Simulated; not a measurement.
## Electronic structure of ClH₂OSSi (doublet) in real space

```xyz
6

O    -1.0951    0.2658   -0.7732
Si    0.3663    0.0620   -0.0870
S     0.4996    0.8639    1.8632
Cl    0.8132   -1.9134    0.2563
H    -1.8702    0.0423   -0.2527
H     1.3282    0.6153   -1.0527
```

Geometry: PBE0-D4/def2-TZVP.

Computed with UKS PBE0-D4/def2-TZVPP.

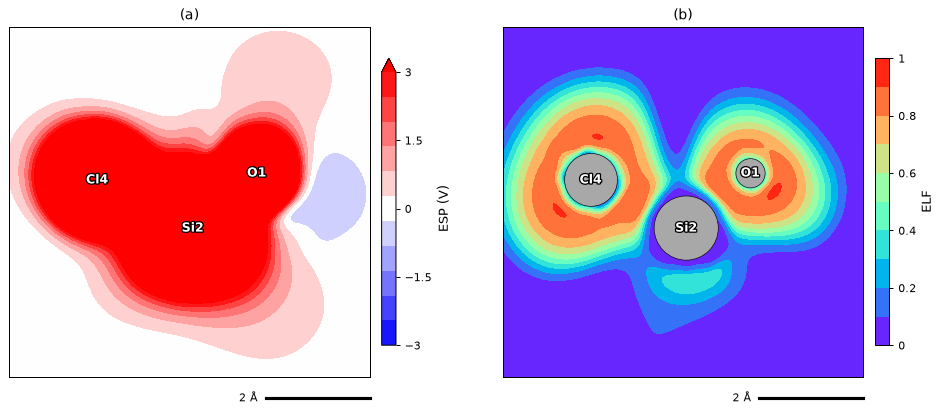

Figure 1. (a) electrostatic potential; (b) electron localisation function on the plane of atoms O1, Si2 and Cl4. Grey discs cover the atomic cores in the ELF map.

**Read the bonding off the picture.**

The plane passes through O, Si and Cl nuclei. Si–O (1.63 Å): the ELF peaks at about 0.85 between the atoms, as expected for a short, strongly polar bond. Si–Cl (2.05 Å): the ELF peaks at about 0.90 between the atoms (a shared but strongly polarised pair). The ELF also peaks beside Cl4 and O1, away from the bonds: non-bonding electrons, paired or unpaired. In this plane, outside the dense part of the molecule, the potential is most negative (−0.8 V) near O1.

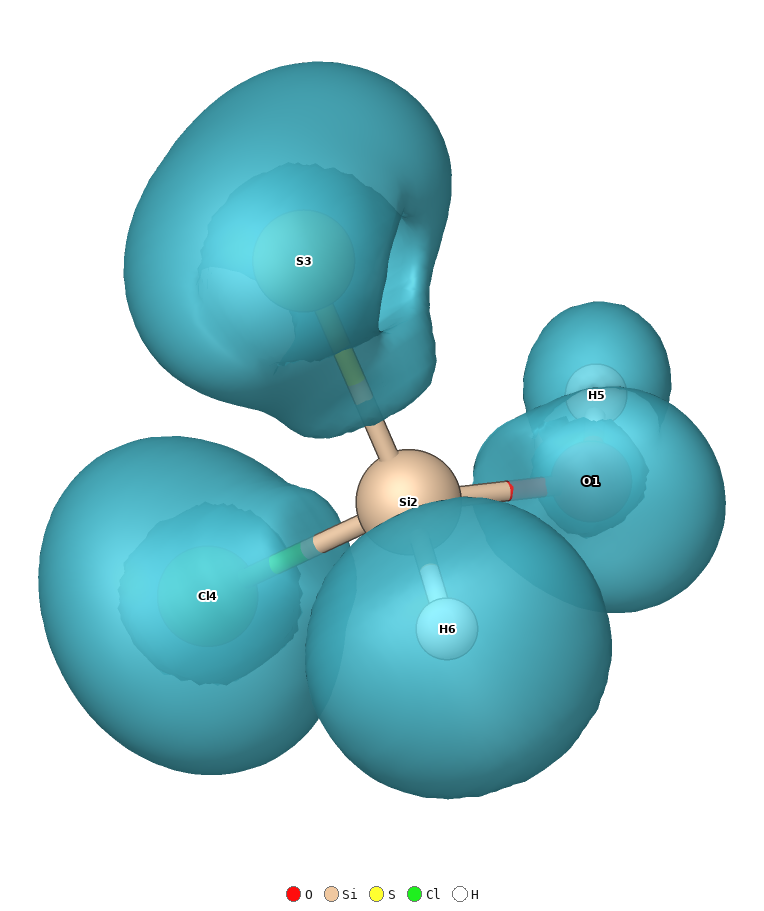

Figure 2. Isosurface of the ELF at 0.75 (cyan), seen at a tilt. Core shells and regions of very low density are left out.

**Identify the bonds, lone pairs and shells in this picture.**

At this value the surface marks out one region around a hydrogen nucleus, one region on Cl in which the atom's valence shell and bonds are merged, one region on S in which the atom's valence shell and bonds are merged and one joined region spread over several atoms (H, O), in which their bonds and any lone pairs are merged.

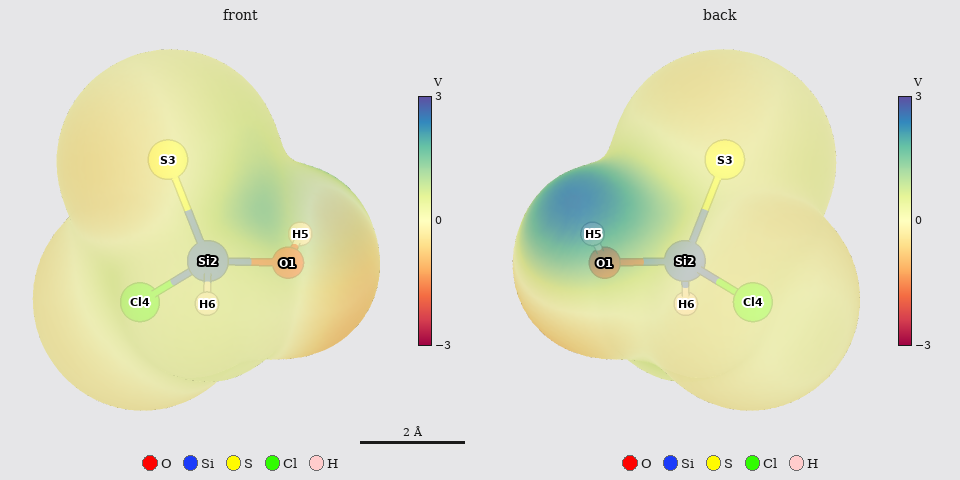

Figure 3. The electrostatic potential painted on the density surface at 0.001 e/bohr³, seen from the front and from behind; the colour scale runs from red (negative) to blue (positive).

**Describe the electrostatic potential map.**

The most negative region (about −0.8 V) lies over O1, the most positive (about +2.4 V) over H5.

Run time: a run of the PBE0-D4/def2-TZVPP single point behind this (6 atoms in its input) took 12 s (wall time) on 4 threads of Arm Neoverse V1. The command was `dft run in.yaml --threads 4 --pin off --events-out ev --progress --plain --max-ram 10444MiB`. The host was shared, so the time is rough. The program was a development build.
